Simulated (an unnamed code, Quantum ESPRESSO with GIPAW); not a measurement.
# The ²⁹Si spectrum of CaB₈Si₆O₂₅ glass and what it is made of

Borosilicate glass of composition CaB₈Si₆O₂₅, as a cell of 40 atoms that classical molecular dynamics quenched from the melt and PBE relaxed. GIPAW shieldings (PBE, Quantum ESPRESSO) of its 6 Si atoms became shifts by a line fitted to 11 measured values of crystals (zero: tetramethylsilane), with a scatter of 1.4 ppm. The spectrum is drawn for fast spinning at 14.1 T, each atom's line broadened by 4 ppm. The legend counts the atoms of each kind, Qⁿ having n bridging oxygens.

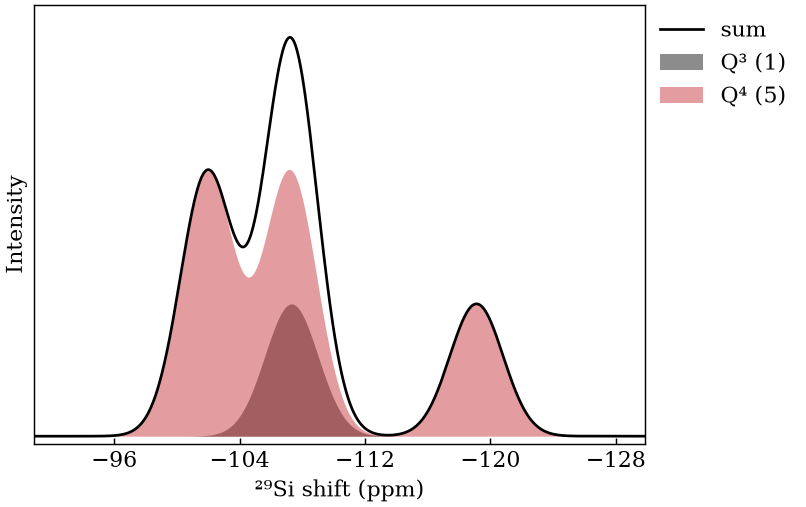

On average the isotropic shift is −107.3 ppm for Q³ (one atom) and −107.5 ppm for Q⁴. Each atom has its own shift. A real glass has so many that they merge into a smooth band; with 6 atoms single humps mean little. The cell is small and was quenched fast, so it shows how the kinds of atom differ, not how many of each a real glass holds.

Values given without a source come from calculations.

Wall times in the study that this comes from, which may hold more runs than are used here (PBE, CaSi6B8O25, 40 atoms), on shared hosts:

| program | run | k-mesh | cutoff | hardware | wall time |
| --- | --- | --- | --- | --- | --- |
| unnamed code | cell relaxation | 2×2×2 | 420 eV | 4 threads of Arm Neoverse V2 | 3.9 min |
| unnamed code | SCF and fields at the nuclei | 2×2×2 | 420 eV | 4 threads of Arm Neoverse V2 | 18 s |

Each time is that of one step. Some steps read the files of earlier runs, which need not all be listed here.

[This study's Quantum ESPRESSO runs used a patched development version (8.0dev).]
